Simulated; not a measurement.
# Al₂O₃: single-point calculation

System: Al₂O₃ (disordered cell, 20 atoms in the cell).
Method: DFT PBE, scalar-relativistic, plane waves, PAW, no spin polarisation.

It belongs to a series of runs on one base structure; here: last frame at 2450 K on a finer mesh. Figures and captions count atoms from 1; the log counts them from 0 in places.

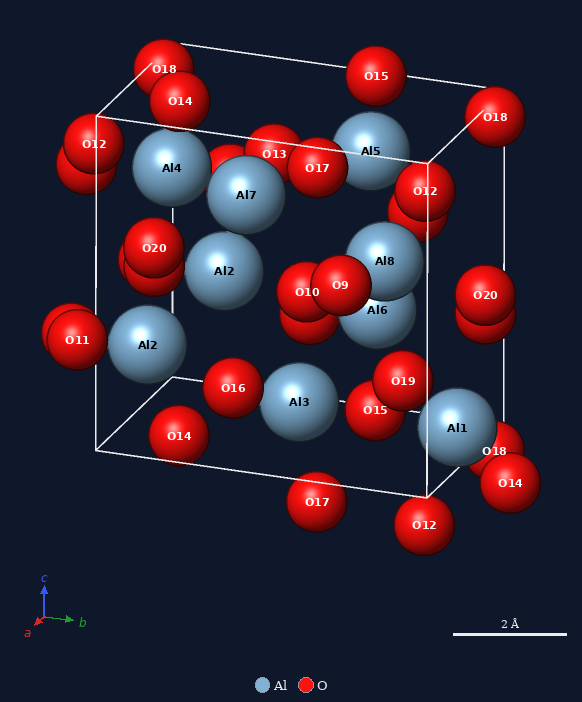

The input geometry (spheres-only view of the cell of the calculation, seen slightly off an axis; bonded neighbours outside the cell are drawn too; atoms are numbered from 1 in the order of the input).

Input
```yaml
crystal:
  lattice:
    - [5.589168, 0.09737, -0.025576]
    - [0.09737, 6.123159, -0.225164]
    - [-0.025576, -0.225164, 6.08777]
  atoms:
    - { symbol: Al, position: [0.5370551516, 0.9842870697, 0.1065159626] }
    - { symbol: Al, position: [0.0015230837, 0.1565091578, 0.3390271191] }
    - { symbol: Al, position: [0.8120063991, 0.570901361, 0.1840525679] }
    - { symbol: Al, position: [0.3012593161, 0.0667554356, 0.7020393745] }
    - { symbol: Al, position: [0.2846381081, 0.6634524529, 0.8317385747] }
    - { symbol: Al, position: [0.2878150508, 0.6846434025, 0.3616791557] }
    - { symbol: Al, position: [0.7581903282, 0.397305527, 0.7670824727] }
    - { symbol: Al, position: [0.7847035535, 0.8210253762, 0.6349729765] }
    - { symbol: O, position: [0.117768781, 0.7666413333, 0.62870921] }
    - { symbol: O, position: [0.6725018737, 0.5605852261, 0.4825628097] }
    - { symbol: O, position: [0.2921669702, 0.011755744, 0.3969713767] }
    - { symbol: O, position: [0.5145064425, 0.880153052, 0.7944285869] }
    - { symbol: O, position: [0.3253483393, 0.3809594242, 0.7922616256] }
    - { symbol: O, position: [0.7211592064, 0.1871729334, 0.0098615019] }
    - { symbol: O, position: [0.4335314864, 0.7124477632, 0.0964607295] }
    - { symbol: O, position: [0.1273712143, 0.4437753908, 0.2783301392] }
    - { symbol: O, position: [0.8406405083, 0.6306802162, 0.9009435675] }
    - { symbol: O, position: [0.1902543285, 0.0159078026, 0.9641892412] }
    - { symbol: O, position: [0.8175634909, 0.8848633762, 0.2940906614] }
    - { symbol: O, position: [0.9328225388, 0.159111099, 0.614438655] }
basis:
  ecutwfc: 420
kpoints:
  mp_grid: { grid: [4, 3, 3] }
hamiltonian:
  xc: pbe
scf:
  occupations: { method: fermi_dirac, width: 0.2111 }
output:
  forces: true
  stress: true
  eigenvalues: true
  populations: true
  write_density: true
  write_potential: true
  elf: true
  volumetric_format: npy
```

Launched with:
```bash
dft run input.yaml --threads 2 --pin off --max-ram 5120MiB --backend cpu --events-out ev --progress --plain --runs-dir out
```

What the program printed
```
band count auto-derived: 71 (N_el = 96.0; filled up to band 48; 68 by the electrons, moments and atoms)
Engine: dft, x86_64-unknown-linux-gnu
Pseudopotentials: kind: paw
Pseudopotential: Al, paw, valence charge 3, recommended cutoff 420 eV (normal), Al.paw
Pseudopotential: O, paw, valence charge 6, recommended cutoff 420 eV (normal), O.paw
Functional definition: PBE
  parameter kappa = 0.804
  parameter beta = 0.06672455060314922
  exchange = pbe_x(kappa = kappa, mu = beta*pi^2/3)
  correlation = pbe_c(beta = beta)
Crystal: 20 atoms, lattice volume = 208.000 Å³
Basis set: ecut = 420 eV, 4059 PW (Γ), exchange–correlation on 80×90×90 points (8 copies of the dense FFT grid, shifted against one another)
Bands: 71, of which v1, the nominal top of the filled ones, is band 48 counted from 1 (47 counted from 0)
Symmetry: 1 space group operations
Space group: P1 (ITA 1), of the structure as read, at distance tolerance 5.9e-5 Å
k-points: 19 of 36 (time reversal used)
Non-local potential: Al, projectors of the file, l = 0: 2, l = 1: 2, l = 2: 1
Non-local potential: O, projectors of the file, l = 0: 2, l = 1: 2, l = 2: 1
PAW form: soft (Blöchl's): semilocal exchange-correlation on the pseudo side does not see the compensation charge
PAW one-centre angular grid: Al, 110 points (default); XC on 64 Gauss nodes
PAW one-centre angular grid: O, 110 points (default); XC on 64 Gauss nodes
Initial density: superposition of atomic densities (neutral atoms: chi_scale 0, normalization atom), corrected by the library's trained network
Initial wavefunctions: pseudopotential atomic-orbital guess
Functional: x = pbe(κ = 0.804, μ = 0.2195149727645171), c = pbe(β = 0.06672455060314922)
SCF iter   1: F=—  HF=-11127.666443 eV  |F-HF|=—  |Δ(HF+E_count)|=         —  Δρ=3.61e-3  dr2=2.87e-2  ethr=1.77e-3  ⟨swp⟩=7.1  Hψ=6441  notcnv=0  defer=10
preconditioner: auto → Resta (q_TF=auto, 2.398 Å⁻¹)  ε∞=3.8  [insulator: Δε(μ)=1.328 eV  Ē_g=15.181 eV  σ=0.211 eV  W_gap=0.81  n_scr=48 (ndim 8)  ℏωp=25.2 eV  f_vac=0.012  D(μ)=0.11/eV (n_scr^D=0)  ε∞_Penn≈3.8]
SCF iter   2: F=—  HF=-11127.663999 eV  |F-HF|=—  |Δ(HF+E_count)|=   2.44e-3  Δρ=1.97e-3  dr2=6.28e-3  ethr=2.99e-5  ⟨swp⟩=2.0  Hψ=2408  notcnv=0  defer=10
SCF iter   3: F=—  HF=-11127.664376 eV  |F-HF|=—  |Δ(HF+E_count)|=   3.77e-4  Δρ=8.62e-4  dr2=1.96e-3  ethr=6.54e-6  ⟨swp⟩=2.9  Hψ=1934  notcnv=0  defer=10
SCF iter   4: F=—  HF=-11127.664451 eV  |F-HF|=—  |Δ(HF+E_count)|=   7.48e-5  Δρ=2.92e-4  dr2=1.64e-4  ethr=2.04e-6  ⟨swp⟩=2.0  Hψ=1909  notcnv=0  defer=10
SCF iter   5: F=—  HF=-11127.664449 eV  |F-HF|=—  |Δ(HF+E_count)|=   2.22e-6  Δρ=1.30e-4  dr2=3.26e-5  ethr=1.71e-7  ⟨swp⟩=2.0  Hψ=1911  notcnv=0  defer=10
SCF iter   6: F=—  HF=-11127.664486 eV  |F-HF|=—  |Δ(HF+E_count)|=   3.72e-5  Δρ=5.20e-5  dr2=5.61e-6  ethr=3.39e-8  ⟨swp⟩=2.0  Hψ=1901  notcnv=0  defer=10
SCF iter   7: F=—  HF=-11127.664488 eV  |F-HF|=—  |Δ(HF+E_count)|=   1.36e-6  Δρ=2.04e-5  dr2=8.59e-7  ethr=5.85e-9  ⟨swp⟩=2.0  Hψ=1909  notcnv=0  defer=10
SCF iter   8: F=—  HF=-11127.664488 eV  |F-HF|=—  |Δ(HF+E_count)|=   4.80e-7  Δρ=1.00e-5  dr2=2.13e-7  ethr=8.95e-10  ⟨swp⟩=2.0  Hψ=1962  notcnv=0  defer=10
SCF iter   9: F=-11127.664488 eV  HF=-11127.664488 eV  |F-HF|=7.26e-9  |Δ(HF+E_count)|=   9.73e-8  Δρ=4.42e-6  dr2=3.52e-8  ethr=1.04e-10  ⟨swp⟩=17.7  Hψ=9360  notcnv=0
SCF 1 converged in 9 iterations: F = -11127.664488 eV  dr2 = 3.52e-8
  greatest PAW one-centre occupation: 0.872 electrons in one spin orbital (limit 2), on the O atom at site 11 (counted from 0), in its partial waves of l = 0
SCF converged after 9 iterations
Free energy (F): -11127.664488 eV
Harris-Foulkes:  -11127.664488 eV  (|F-HF|=7.26e-9)
Internal energy: -11127.638729 eV  (E = F + TS)
E sigma→0 (E₀):  -11127.651609 eV
Entropy (-TS):   -0.025759 eV (-1.288 meV/atom)
Fermi energy:    8.297376 eV
--- Per-component energies (eV) ---
  E_band       = -55.773608
  E_kinetic    = 2328.620969
  E_local      = -4856.490780  (includes V_loc(G=0)·N_el)
  E_nonlocal   = 648.083565
  E_hartree    = 1831.234607
  E_xc         = -1215.025931
  E_vxc        = -1377.631830  (∫ρ·V_xc dr)
  E_paw        = -5638.095793  (= ΣΔE_a)
  E_vpaw       = -460.845274  (= ΣTr[D̂ρ^β])
  E_aug_tail   = 0.029690  (compensation charges beyond the density's cutoff)
  E_ewald      = -4225.995056
  E_smearing   = -0.025759  (= −TS)
  E_closure    = -0.000000  (closes the sum)
  Σ components = -11127.664488   (vs F -11127.664488, Δ=0.00e0)
--- Forces (eV/Å), atoms counted from 1 ---
  atom   1  Al    -1.63897658     1.15103968    -0.38010144
  atom   2  Al     1.71953313    -0.94443555    -3.76752796
  atom   3  Al    -0.21318348     0.89825261     1.63837092
  atom   4  Al    -3.50857015     3.17456458     1.01731727
  atom   5  Al     0.06076183    -0.14256690     3.11546423
  atom   6  Al    -0.04424879     0.24226169     0.00673302
  atom   7  Al    -1.62165810    -5.09731979    -1.58613571
  atom   8  Al     1.75719042     0.36901334    -0.73074961
  atom   9  O     -0.82592756    -0.80205362    -2.79836188
  atom  10  O     -0.57380964    -0.21219478     0.04184640
  atom  11  O      2.09404454     0.18029874    -0.61031384
  atom  12  O      3.89019358    -0.27392869    -3.93510916
  atom  13  O      2.18950830    -0.65407447    -1.75314311
  atom  14  O      0.65071548     3.33018944     1.36404646
  atom  15  O      0.30484606    -3.06949155     3.57880079
  atom  16  O     -2.75796202    -0.13434017    -0.26445508
  atom  17  O      1.53940954     0.09450868     0.99122977
  atom  18  O     -0.17131446     0.33669014     2.41314101
  atom  19  O     -0.55881324     0.15045189     0.25058492
  atom  20  O     -2.29174960     1.40317561     1.40841592
  max |Σ_I F_I| component: 5.29e-5 eV/Å
--- Stress (GPa, compression-positive) ---
       -4.347777      -0.648347      -0.720696
       -0.648349      -5.692503      -1.682958
       -0.720690      -1.682963       1.624135
  P = ⅓ Tr σ = -2.8054 GPa (-28.054 kbar)
--- Band table (eV; the first three rows and the last of 19) ---
  k-point 0: bands = ["-13.6966", "-12.4122", "-12.3498", "-11.9833", "-11.6556", "-11.5298", "-11.1456", "-11.1310", "-10.9549", "-10.1866", "-9.8699", "-8.4501", "-0.9895", "-0.6901", "-0.2568", "0.0299", "0.4877", "0.5172", "0.7048", "0.8008", "0.8972", "1.4457", "1.5592", "1.8231", "2.0937", "2.4101", "2.5913", "2.6729", "2.8752", "3.0557", "3.2061", "3.4721", "3.6248", "3.7393", "3.9561", "4.0890", "4.1343", "4.2163", "4.4874", "4.5545", "4.8451", "4.9945", "5.1115", "5.3053", "5.9496", "6.2296", "6.7517", "7.2921", "8.5946", "11.4111", "11.9007", "12.0951", "12.5177", "13.0695", "13.3985", "13.5933", "14.0512", "14.3673", "14.6283", "14.8703", "15.3838", "15.4725", "15.7822", "16.1435", "16.5337", "16.6483", "16.8008", "17.1204", "17.1902", "17.3943", "17.7669"]
  k-point 1: bands = ["-13.5765", "-12.7144", "-12.3443", "-11.8617", "-11.6198", "-11.5440", "-11.1535", "-11.1190", "-10.9486", "-10.1619", "-9.8797", "-8.4441", "-0.9797", "-0.5241", "-0.4113", "-0.0058", "0.3136", "0.4930", "0.7017", "1.0966", "1.1838", "1.3336", "1.6066", "1.9118", "2.0992", "2.3041", "2.5622", "2.6446", "2.8759", "2.9984", "3.3108", "3.4516", "3.6053", "3.6311", "3.7490", "4.0133", "4.1911", "4.3306", "4.4281", "4.6287", "4.7432", "4.9162", "5.1061", "5.3158", "5.7753", "6.1499", "6.7267", "7.2823", "9.5373", "11.0532", "11.6433", "12.0446", "12.5715", "13.0148", "13.2936", "13.6379", "13.8766", "14.4101", "14.5606", "14.8852", "15.3806", "15.5005", "15.7719", "16.0794", "16.2301", "16.3899", "16.7486", "17.0979", "17.3070", "17.6442", "17.9113"]
  k-point 2: bands = ["-13.6534", "-12.4485", "-12.3581", "-11.9562", "-11.7228", "-11.5798", "-11.2010", "-11.0609", "-10.8992", "-10.1717", "-9.8781", "-8.4403", "-0.9762", "-0.6129", "-0.3307", "0.0293", "0.3597", "0.4716", "0.5553", "0.8977", "1.3033", "1.4983", "1.6443", "1.8950", "2.1298", "2.3563", "2.5771", "2.7171", "2.9315", "2.9867", "3.1522", "3.3219", "3.6012", "3.7377", "3.7810", "3.9388", "4.0735", "4.2803", "4.4844", "4.6564", "4.7780", "4.8744", "5.1198", "5.4202", "5.8803", "6.1458", "6.7168", "7.1960", "9.5443", "10.9886", "11.7881", "11.9220", "12.4724", "13.1969", "13.4297", "13.5348", "13.7157", "14.1687", "14.5720", "14.7118", "15.2333", "15.4717", "15.9361", "16.2335", "16.4609", "16.5613", "16.8352", "16.9763", "17.4995", "17.6197", "17.8393"]
  k-point 18: bands = ["-13.3452", "-12.8701", "-12.3071", "-12.0586", "-11.6569", "-11.5245", "-11.2382", "-11.0243", "-10.9391", "-10.1668", "-9.8790", "-8.4315", "-0.6070", "-0.5006", "-0.0704", "0.1338", "0.2784", "0.3428", "0.7102", "0.9712", "1.1203", "1.3774", "1.6485", "1.7487", "2.0983", "2.2788", "2.5076", "2.5348", "2.8127", "3.1358", "3.2079", "3.3194", "3.5320", "3.6166", "3.7376", "4.0339", "4.1883", "4.2219", "4.4855", "4.6402", "4.6956", "4.8209", "5.1092", "5.3907", "5.8145", "6.2905", "6.6483", "7.2201", "10.5161", "11.3112", "11.6183", "11.8833", "12.0832", "12.6463", "12.8003", "13.2712", "13.7253", "13.9507", "14.2877", "14.7245", "15.1762", "15.2655", "15.8152", "16.0131", "16.2406", "16.5000", "16.8752", "17.2817", "17.4964", "17.7724", "18.0739"]
--- Löwdin populations: 20 sites ---
  site symbol       q [e]
     0     Al      1.7186
     1     Al      1.7178
     2     Al      1.7788
     3     Al      1.7217
     4     Al      1.7049
     5     Al      1.6944
     6     Al      1.7230
     7     Al      1.7011
     8      O      6.8110
     9      O      6.7596
    10      O      6.7876
    11      O      6.8023
    12      O      6.7726
    13      O      6.7479
    14      O      6.7979
    15      O      6.7695
    16      O      6.8157
    17      O      6.8198
    18      O      6.7667
    19      O      6.7784
  spilling = 0.008446 (of n_electrons = 96.000000)
```

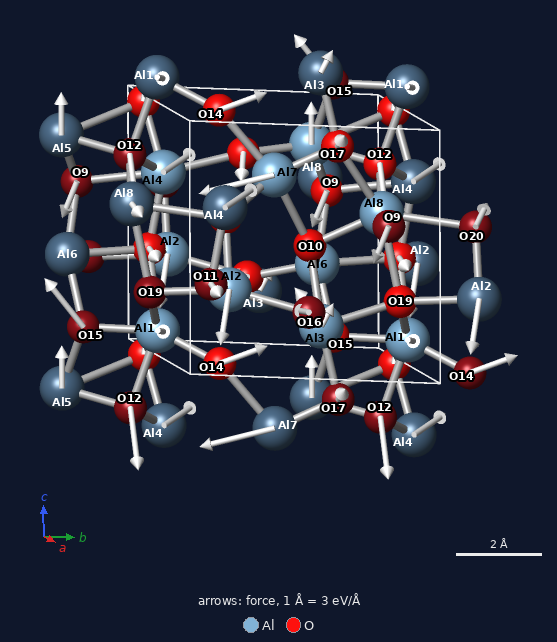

Forces on the atoms as white arrows (ball-and-stick view of the cell of the calculation, seen slightly off an axis; neighbours outside the cell are drawn fainter; atoms are numbered from 1 in the order of the input); the smallest are left out. The largest act on Al7 (5.58 eV/Å); O12 (5.54 eV/Å); Al4 (4.84 eV/Å); O15 (4.72 eV/Å), among others. The geometry is not a stationary point of this energy.

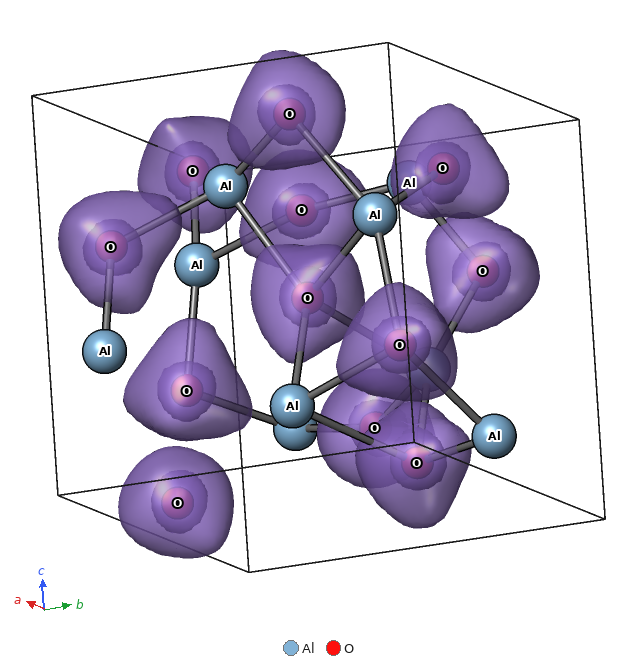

Isosurface of the ELF at 0.75 (purple), seen at an oblique angle. Core shells and regions of very low density are left out. Sticks mark near contacts. The outline is the calculation cell. Profiles from the grid: Al–O (1.67 Å): the ELF is about 0.80 at the midpoint. Al–O (1.72 Å): the ELF is about 0.85 at the midpoint. Core electrons are frozen (PAW), so the fields are smoothed inside the atomic spheres.

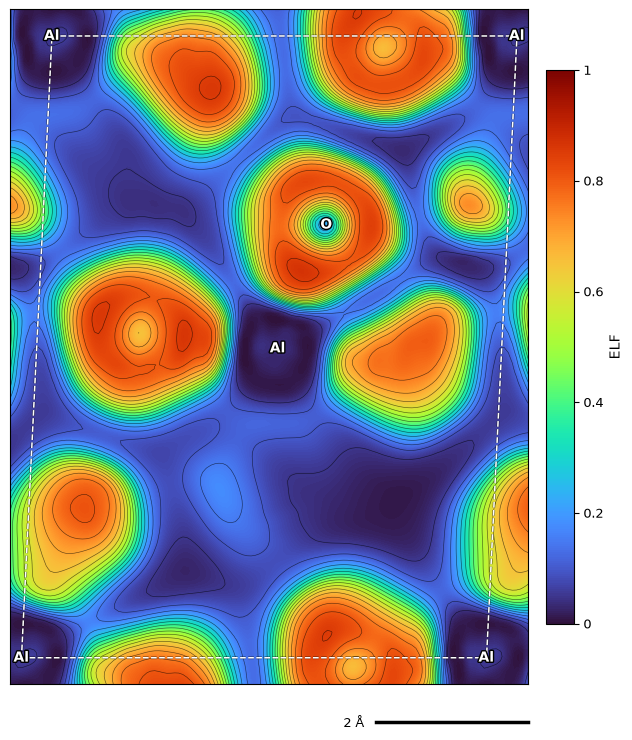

ELF on the (110) plane of the calculation cell. Al–O (1.74 Å): the ELF is about 0.80 at the midpoint.

Results in brief

| quantity | value |
| --- | --- |
| outcome | converged |
| electrons treated | 96 |
| free energy | −11127.6645 eV |
| Fermi energy | 8.297 eV |
| gap on the k-point mesh | 1.30 eV |
| pressure | −2.81 GPa |
| largest force (length of the vector) | 5.579 eV/Å |
| hardware | 2 threads of Intel Xeon @ 2.70GHz, 189 GiB of memory available, shared host |
| wall time | 17 s (CPU time 33 s) |
| peak memory | 0.62 GiB |
